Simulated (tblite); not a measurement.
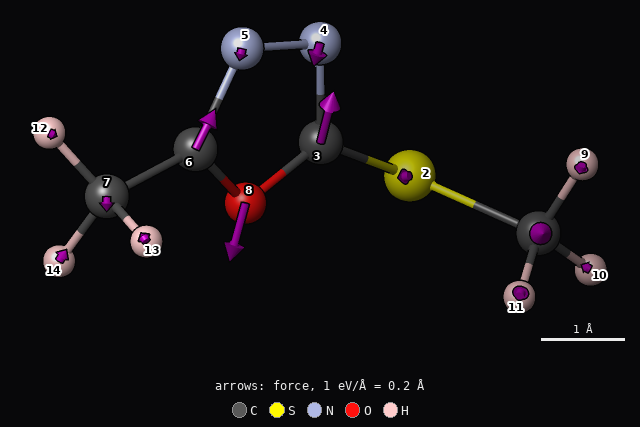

Starting geometry of C4H6N2OS with the computed forces as purple arrows. The picture is a ball-and-stick view, seen from a free direction.

The calculation used GFN2-xTB geometry optimisation, gas phase (tblite). 

Question: What follows when this structure is relaxed?

Answer: It isn't relaxed: the largest force vector, on the O atom, is 3.89 eV/Å. The final displacements have little in common with the starting forces (cosine between the two patterns 0.11). Over 154 geometry steps the energy falls by 91.3 kJ/mol. The largest moves after the best rigid fit, 1.35 Å, are those of S and H atoms. Largest moves by element: H 1.35 Å, S 1.35 Å, N 1.20 Å, C 0.90 Å, O 0.51 Å. Some distances before and after: C–N 1.363 → 1.297 Å, C–N 1.345 → 1.288 Å, C–S 1.770 → 1.721 Å, C–H 1.130 → 1.085 Å. Among the angles between lasting bonds that change: C–S–C 110.2° → 97.8°, C–O–C 112.0° → 101.9°, S–C–O 129.5° → 120.0°. Among other motions, torsion angles change about C–S by about 90°, C–C by about 30°.

Run time: the GFN2-xTB geometry optimisation behind this (14 atoms in its input) took 0.92 s of wall time on one thread of Arm Neoverse V1, with a peak memory of 0.18 GiB. The host was shared, so the time is rough.
